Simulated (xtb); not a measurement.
# Run report: CH4F2OSi, frequency calculation

- system: CH4F2OSi
- method: GFN1-xTB (xtb 6.7.1)

The geometry was optimised with GFN1-xTB.

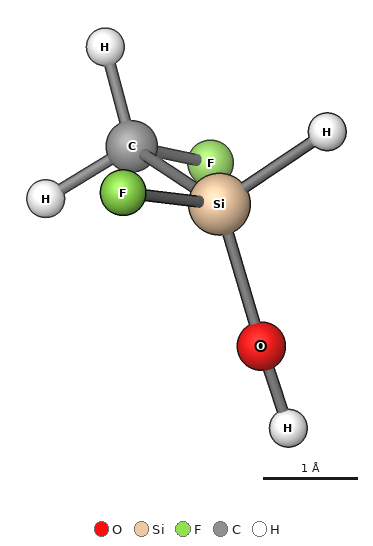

*The input geometry (ball-and-stick view, seen at a tilt).*

Bond lengths as drawn: C–F 1.40 Å, C–H 1.10 Å, C–Si 1.92 Å, F–Si 1.59 Å, H–O 0.95 Å, H–Si 1.44 Å and O–Si 1.59 Å.

Input (coord)
```
$coord
     -1.018883634614      2.790823129892      1.494206446742  o
      0.908240170018      0.510944149576      1.090315282125  si
      3.595203952101      1.550539182517      0.230357614592  f
     -0.243245546762     -1.634310741621     -1.603092466043  c
     -2.676853747316     -2.451371626126     -0.994449475823  f
     -2.303897399360      4.017897891657      1.705080984989  h
      1.300037087436     -0.724766660578      3.475848850069  h
      0.853853852151     -3.364581775851     -1.944887230204  h
     -0.414416939130     -0.695173549466     -3.453380006447  h
$end
```

File input.inp
```
$chrg 0
$spin 0
$hess
   step=0.001
$end
```

Launch command:
```bash
xtb coord --gfn 1 --input input.inp --hess > out.txt
```

The program's output
```
* xtb version 6.7.1
   ID    Z sym.   atoms
    1    8 o      1
    2   14 si     2
    3    9 f      3, 5
    4    6 c      4
    5    1 h      6-9

           -------------------------------------------------
          |                Calculation Setup                |
           -------------------------------------------------

          program call               : xtb coord --gfn 1 --input input.inp --hess
          coordinate file            : coord
          omp threads                :                     1

           -------------------------------------------------
          |                 G F N 1 - x T B                 |
           -------------------------------------------------

      * Hamiltonian:
        H0-scaling (s, p, d)           1.850000    2.250000    2.000000
        zeta-weighting                 0.000000
      * Dispersion:
        s8                             2.400000
        a1                             0.630000
        a2                             5.000000
        s9                             0.000000
      * Repulsion:
        kExp                           1.500000
        rExp                           1.000000
      * Coulomb:
        alpha                          2.000000
        third order                    atomic
        anisotropic                    false
      * Halogen bond correction:
        rad-scale                      1.300000
        damping                        0.440000

          ...................................................
          :                      SETUP                      :
          :.................................................:
          :  # basis functions                  34          :
          :  # atomic orbitals                  33          :
          :  # shells                           19          :
          :  # electrons                        32          :
          :  # halogen bonds                     0          :
          :  max. iterations                   250          :
          :  Hamiltonian                  GFN1-xTB          :
          :  restarted?                      false          :
          :  GBSA solvation                  false          :
          :  PC potential                    false          :
          :  electronic temp.          300.0000000     K    :
          :  accuracy                    1.0000000          :
          :  -> integral cutoff          0.2500000E+02      :
          :  -> integral neglect         0.1000000E-07      :
          :  -> SCF convergence          0.1000000E-05 Eh   :
          :  -> wf. convergence          0.2000000E-04 e    :
          :  Broyden damping             0.4000000          :
          :  net charge                          0          :
          :  unpaired electrons                  0          :
          ...................................................

 iter      E             dE          RMSdq      gap      omega  full diag
   1    -21.3696161 -0.213696E+02  0.716E+00    7.63       0.0  T
   2    -21.3797808 -0.101647E-01  0.426E+00    7.73       1.0  T
   3    -21.3781796  0.160119E-02  0.552E-01    7.39       1.0  T
   4    -21.3806718 -0.249223E-02  0.223E-01    7.47       1.0  T
   5    -21.3812092 -0.537372E-03  0.554E-02    7.49       1.0  T
   6    -21.3812139 -0.465675E-05  0.958E-03    7.51       3.5  T
   7    -21.3812143 -0.448007E-06  0.357E-03    7.51       9.3  T
   8    -21.3812144 -0.112987E-06  0.783E-04    7.51      42.5  T
   9    -21.3812144 -0.427846E-08  0.926E-05    7.51     360.0  T
  10    -21.3812144 -0.757368E-10  0.123E-05    7.51    2702.2  T

   *** convergence criteria satisfied after 10 iterations ***

         #    Occupation            Energy/Eh            Energy/eV
      -------------------------------------------------------------
         1        2.0000           -0.8302959             -22.5935
       ...           ...                  ...                  ...
        10        2.0000           -0.5471547             -14.8888
        11        2.0000           -0.5393707             -14.6770
        12        2.0000           -0.5302470             -14.4288
        13        2.0000           -0.5233783             -14.2418
        14        2.0000           -0.4917622             -13.3815
        15        2.0000           -0.4671501             -12.7118
        16        2.0000           -0.4256437             -11.5824 (HOMO)
        17                         -0.1495737              -4.0701 (LUMO)
        18                         -0.1426079              -3.8806
        19                         -0.1285061              -3.4968
        20                         -0.0976865              -2.6582
        21                         -0.0559909              -1.5236
       ...                                ...                  ...
        33                          1.5231296              41.4465
      -------------------------------------------------------------
                  HL-Gap            0.2760700 Eh            7.5122 eV
             Fermi-level           -0.2876087 Eh           -7.8262 eV

 SCC (total)                   0 d,  0 h,  0 min,  0.005 sec
 SCC setup                      ...        0 min,  0.000 sec (  1.026%)
 Dispersion                     ...        0 min,  0.000 sec (  0.449%)
 classical contributions        ...        0 min,  0.000 sec (  0.201%)
 integral evaluation            ...        0 min,  0.001 sec ( 24.795%)
 iterations                     ...        0 min,  0.001 sec ( 28.153%)
 molecular gradient             ...        0 min,  0.002 sec ( 43.864%)
 printout                       ...        0 min,  0.000 sec (  1.411%)

         :::::::::::::::::::::::::::::::::::::::::::::::::::::
         ::                     SUMMARY                     ::
         :::::::::::::::::::::::::::::::::::::::::::::::::::::
         :: total energy             -21.271798810149 Eh    ::
         :: gradient norm              0.000098140341 Eh/a0 ::
         :: HOMO-LUMO gap              7.512247657254 eV    ::
         ::.................................................::
         :: SCC energy               -21.381214438444 Eh    ::
         :: -> electrostatic           0.064579949549 Eh    ::
         :: repulsion energy           0.111693888463 Eh    ::
         :: dispersion energy         -0.002278260168 Eh    ::
         :: halogen bond corr.         0.000000000000 Eh    ::
         :: add. restraining           0.000000000000 Eh    ::
         :: total charge              -0.000000000000 e     ::
         :::::::::::::::::::::::::::::::::::::::::::::::::::::

           -------------------------------------------------
          |                Numerical Hessian                |
           -------------------------------------------------
step length          :   0.00100
SCC accuracy         :   0.30000
Hessian scale factor :   1.00000
frozen atoms in %    :   0.00000    0
RMS gradient         :   0.00010
estimated CPU  time      0.00 min

writing file <hessian>.

 projected vibrational frequencies (cm⁻¹)
eigval :       -0.00    -0.00     0.00     0.00     0.00     0.00
eigval :       53.70    99.65   230.26   244.68   291.82   372.50
eigval :      384.59   622.42   658.87   717.20   777.12   800.95
eigval :      971.14  1019.91  1201.91  1280.12  1442.35  2288.18
eigval :     2928.94  2960.45  3823.42
           -------------------------------------------------
          |                Property Printout                |
           -------------------------------------------------

    * Orbital Energies and Occupations

         #    Occupation            Energy/Eh            Energy/eV
      -------------------------------------------------------------
         1        2.0000           -0.8302961             -22.5935
       ...           ...                  ...                  ...
         4        2.0000           -0.6577033             -17.8970
         5        2.0000           -0.6176579             -16.8073
         6        2.0000           -0.5702897             -15.5184
         7        2.0000           -0.5663223             -15.4104
         8        2.0000           -0.5635182             -15.3341
         9        2.0000           -0.5490572             -14.9406
        10        2.0000           -0.5471543             -14.8888
        11        2.0000           -0.5393708             -14.6770
        12        2.0000           -0.5302471             -14.4288
        13        2.0000           -0.5233781             -14.2418
        14        2.0000           -0.4917623             -13.3815
        15        2.0000           -0.4671497             -12.7118
        16        2.0000           -0.4256434             -11.5823 (HOMO)
        17                         -0.1495738              -4.0701 (LUMO)
        18                         -0.1426080              -3.8806
        19                         -0.1285059              -3.4968
        20                         -0.0976864              -2.6582
        21                         -0.0559910              -1.5236
        22                         -0.0486087              -1.3227
        23                         -0.0313656              -0.8535
        24                          0.0152150               0.4140
        25                          0.1027905               2.7971
        26                          0.1503787               4.0920
        27                          0.2017678               5.4904
       ...                                ...                  ...
        33                          1.5231294              41.4465
      -------------------------------------------------------------
                  HL-Gap            0.2760697 Eh            7.5122 eV
             Fermi-level           -0.2876086 Eh           -7.8262 eV

  Mulliken/CM5 charges         n(s)   n(p)   n(d)
     1o    -0.47942 -0.66006   1.618  4.862  0.000
     2si    0.50385  0.34342   1.052  1.421  1.023
     3f    -0.24647 -0.22544   1.763  5.483  0.000
     4c     0.12596  0.08137   1.030  2.844  0.000
     5f    -0.30407 -0.32858   1.831  5.473  0.000
     6h     0.37624  0.55503   0.624  0.000  0.000
     7h    -0.03383  0.06231   1.034  0.000  0.000
     8h     0.02504  0.08191   0.975  0.000  0.000
     9h     0.03270  0.09003   0.967  0.000  0.000

Wiberg/Mayer (AO) data.
largest (>0.10) Wiberg bond orders for each atom

 ---------------------------------------------------------------------------
     #   Z sym  total        # sym  WBO       # sym  WBO       # sym  WBO
 ---------------------------------------------------------------------------
     1   8 o    2.325 --     2 si   1.450     6 h    0.831
     2  14 si   4.720 --     1 o    1.450     3 f    1.242     4 c    0.958
                             7 h    0.934
     3   9 f    1.297 --     2 si   1.242
     4   6 c    3.807 --     2 si   0.958     8 h    0.958     9 h    0.948
                             5 f    0.875
     5   9 f    0.988 --     4 c    0.875
     6   1 h    0.859 --     1 o    0.831
     7   1 h    0.996 --     2 si   0.934
     8   1 h    1.016 --     4 c    0.958
     9   1 h    1.016 --     4 c    0.948
 ---------------------------------------------------------------------------

Topologies differ in total number of bonds
Writing topology from bond orders to xtbtopo.mol

 dipole moment from electron density (au)
     X       Y       Z
  -0.2519   0.6013   0.0161  total (Debye):    1.658

           -------------------------------------------------
          |               Frequency Printout                |
           -------------------------------------------------
 projected vibrational frequencies (cm⁻¹)
eigval :       -0.00    -0.00     0.00     0.00     0.00     0.00
eigval :       53.70    99.65   230.26   244.68   291.82   372.50
eigval :      384.59   622.42   658.87   717.20   777.12   800.95
eigval :      971.14  1019.91  1201.91  1280.12  1442.35  2288.18
eigval :     2928.94  2960.45  3823.42
 reduced masses (amu)
Molecule has no symmetry elements
It seems to be the C1 point group
   1: 20.56   2: 18.43   3: 14.29   4: 19.36   5: 16.77   6: 17.96   7: 13.62   8: 17.69
   9: 15.38  10: 16.99  11: 20.07  12:  2.72  13:  2.69  14:  4.82  15: 15.35  16:  3.02
  17:  4.23  18: 21.00  19: 19.94  20: 14.52  21:  2.30  22:  3.62  23:  1.77  24:  1.83
  25:  1.69  26:  1.81  27:  1.95
 IR intensities (km·mol⁻¹)
   1:  0.01   2:  0.25   3:  0.96   4:  0.02   5:  0.39   6:  0.18   7: 10.62   8: 11.90
   9: 20.23  10: 11.82  11: 66.21  12:175.80  13:239.18  14: 72.94  15:112.39  16:104.95
  17:160.68  18:207.98  19:216.50  20: 80.28  21: 20.27  22:  3.85  23: 10.39  24:148.88
  25: 24.30  26: 29.26  27:124.02
 Raman intensities (Ä⁴*amu⁻¹)
   1:  0.00   2:  0.00   3:  0.00   4:  0.00   5:  0.00   6:  0.00   7:  0.00   8:  0.00
   9:  0.00  10:  0.00  11:  0.00  12:  0.00  13:  0.00  14:  0.00  15:  0.00  16:  0.00
  17:  0.00  18:  0.00  19:  0.00  20:  0.00  21:  0.00  22:  0.00  23:  0.00  24:  0.00
  25:  0.00  26:  0.00  27:  0.00
 output can be read by thermo (or use thermo option).
 writing <g98.out> molden fake output.
 recommended (thermochemical) frequency scaling factor: 1.0
           -------------------------------------------------
          |             Thermodynamic Functions             |
           -------------------------------------------------

c1  symmetry found (for desy threshold:  0.10E+00) used in thermo

          ...................................................
          :                      SETUP                      :
          :.................................................:
          :  # frequencies                          21      :
          :  # imaginary freq.                       0      :
          :  linear?                             false      :
          :  only rotor calc.                    false      :
          :  symmetry                               c1      :
          :  rotational number                       1      :
          :  scaling factor                  1.0000000      :
          :  rotor cutoff                   50.0000000 cm⁻¹ :
          :  imag. cutoff                  -20.0000000 cm⁻¹ :
          :.................................................:

    mode    ω/cm⁻¹     T·S(HO)/kcal·mol⁻¹    T·S(FR)/kcal·mol⁻¹   T·S(vib)
   ------------------------------------------------------------------------
       1     53.70    -1.39424 ( 57.09%)    -1.03487 ( 42.91%)    -1.24003
       2     99.65    -1.03192 ( 94.04%)    -0.85195 (  5.96%)    -1.02120
       3    230.26    -0.55959 ( 99.78%)    -0.60400 (  0.22%)    -0.55969
       4    244.68    -0.52730 ( 99.83%)    -0.58602 (  0.17%)    -0.52740
       5    291.82    -0.43630 ( 99.91%)    -0.53384 (  0.09%)    -0.43638
   ------------------------------------------------------------------------

   temp. (K)  partition function   enthalpy   heat capacity  entropy
                                   cal/mol     cal/K/mol   cal/K/mol   J/K/mol
 298.15  VIB   56.3                 2711.912     16.983     16.554
         ROT  0.147E+06              888.752      2.981     26.628
         INT  0.829E+07             3600.664     19.964     43.182
         TR   0.940E+27             1481.254      4.968     39.644
         TOT                        5081.9182    24.9325    82.8255   346.5417

       T/K    H(0)-H(T)+PV         H(T)/Eh          T*S/Eh         G(T)/Eh
   ------------------------------------------------------------------------
    298.15    0.809855E-02    0.608841E-01    0.393530E-01    0.215311E-01
   ------------------------------------------------------------------------

         :::::::::::::::::::::::::::::::::::::::::::::::::::::
         ::                  THERMODYNAMIC                  ::
         :::::::::::::::::::::::::::::::::::::::::::::::::::::
         :: total free energy         -21.250267741048 Eh   ::
         ::.................................................::
         :: total energy              -21.271798810151 Eh   ::
         :: zero point energy           0.052785563721 Eh   ::
         :: G(RRHO) w/o ZPVE           -0.031254494618 Eh   ::
         :: G(RRHO) contrib.            0.021531069104 Eh   ::
         :::::::::::::::::::::::::::::::::::::::::::::::::::::

           -------------------------------------------------
          | TOTAL ENERGY              -21.271798810151 Eh   |
          | TOTAL ENTHALPY            -21.210914694206 Eh   |
          | TOTAL FREE ENERGY         -21.250267741048 Eh   |
          | GRADIENT NORM               0.000098116524 Eh/α |
          | HOMO-LUMO GAP               7.512237784719 eV   |
           -------------------------------------------------

------------------------------------------------------------------------
------------------------------------------------------------------------
 total:
 *  cpu-time:     0 d,  0 h,  0 min,  0.245 sec
 * ratio c/w:     1.000 speedup
 SCF:
 *  cpu-time:     0 d,  0 h,  0 min,  0.005 sec
 * ratio c/w:     1.000 speedup
 analytical hessian:
 *  cpu-time:     0 d,  0 h,  0 min,  0.235 sec
 * ratio c/w:     1.000 speedup
```

File vibspectrum
```
$vibrational spectrum
#  mode     symmetry     wave number   IR intensity    selection rules
#                         cm**(-1)      (km*mol⁻¹)        IR
     1                      -0.00         0.00000          -
     2                      -0.00         0.00000          -
     3                       0.00         0.00000          -
     4                       0.00         0.00000          -
     5                       0.00         0.00000          -
     6                       0.00         0.00000          -
     7        a             53.70        10.62424         YES
     8        a             99.65        11.89680         YES
     9        a            230.26        20.22737         YES
    10        a            244.68        11.82230         YES
    11        a            291.82        66.20687         YES
    12        a            372.50       175.80431         YES
    13        a            384.59       239.18089         YES
    14        a            622.42        72.93722         YES
    15        a            658.87       112.38649         YES
    16        a            717.20       104.95071         YES
    17        a            777.12       160.68437         YES
    18        a            800.95       207.97712         YES
    19        a            971.14       216.49914         YES
    20        a           1019.91        80.28355         YES
    21        a           1201.91        20.27096         YES
    22        a           1280.12         3.85135         YES
    23        a           1442.35        10.39219         YES
    24        a           2288.18       148.87648         YES
    25        a           2928.94        24.29809         YES
    26        a           2960.45        29.26468         YES
    27        a           3823.42       124.02051         YES
$end
```

Standard error
```
normal termination of xtb
```

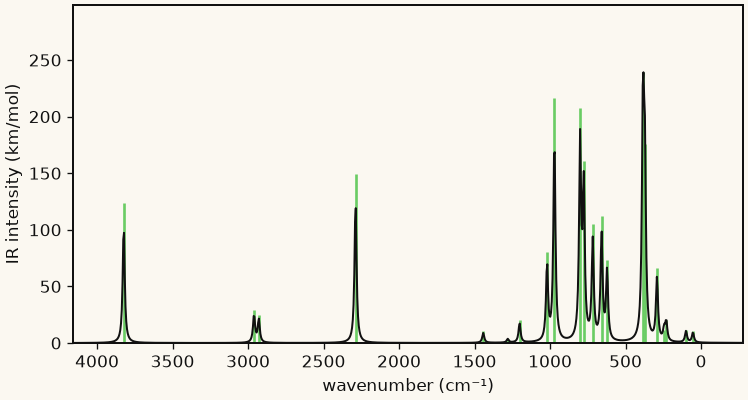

*Harmonic infrared spectrum, unscaled: sticks (degenerate modes added up, dark ones marked on the axis) with a Lorentzian envelope of 16 cm⁻¹ full width, scaled to the tallest stick.*

21 modes from 54 to 3823 cm⁻¹, none imaginary. The strongest line is at 385 cm⁻¹ (239 km/mol).

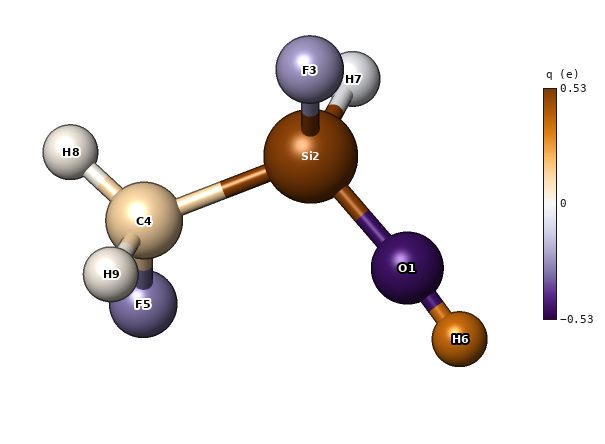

*Mulliken charges, as the colour of each atom (ball-and-stick view, seen at a tilt; atoms are numbered from 1 in the order of the input).*

By element: O −0.48, Si +0.50, F −0.30 to −0.25, C +0.13 and H −0.03 to +0.38 e.

Summary

```tsv
quantity	value
outcome	converged
electrons treated	32
total energy	−21.271799 hartree
dispersion energy	−0.002278 hartree
basis functions	34
HOMO	−11.58 eV
LUMO	−4.07 eV
zero-point energy	0.052786 hartree
dipole moment	1.66 D
wavenumbers, lowest and highest	54 and 3823 cm⁻¹
hardware	1 thread of Intel Xeon (Granite Rapids), 64 GiB of memory available, shared host
peak memory	0.071 GiB
```

Notes

Settings noted for this run: method = gfn1-xtb; task = frequencies; x = {"hess_step": 0.001}; geo = {"prev": "A"}.
